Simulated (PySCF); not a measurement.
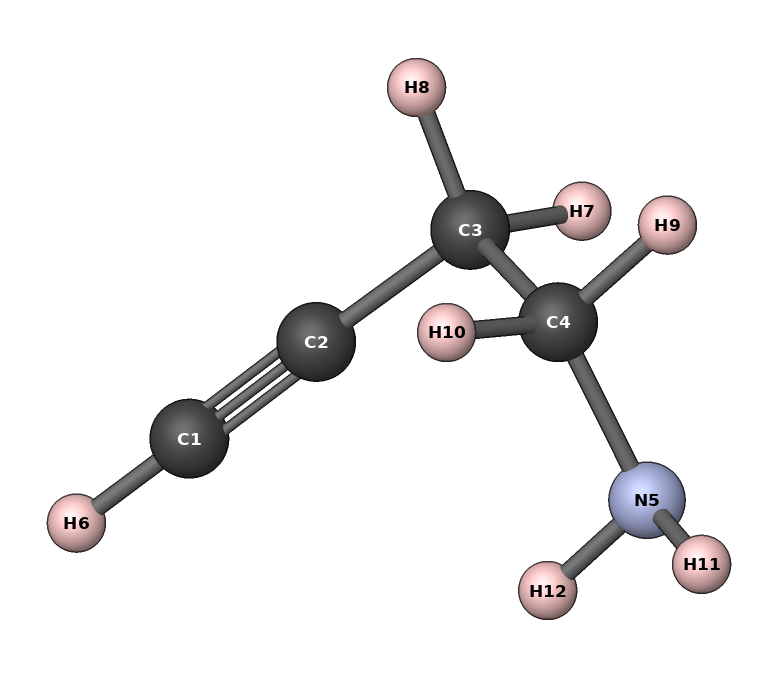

The questions are on isotropic NMR shieldings of the H atoms. Computed geometry: PBE0-D3(BJ)/def2-SVP optimisation. No frequency run is at hand to confirm it as a minimum. Level of theory: GIAO PBE0/pcSseg-1 NMR shielding, non-relativistic, gas phase (PySCF 2.14.0).

List the isotropic NMR shieldings of the H atoms.

| atom | σ (ppm) |
| --- | --- |
| H6 | 29.43 |
| H7 | 28.83 |
| H8 | 29.03 |
| H9 | 28.78 |
| H10 | 28.33 |
| H11 | 30.92 |
| H12 | 30.48 |

Run time: the PBE0/pcSseg-1 NMR shielding run behind this (12 atoms in its input) took 8.9 s of wall time on one thread of Intel Xeon Platinum 8488C, with a peak memory of 0.54 GiB. The host was shared, so the time is rough.
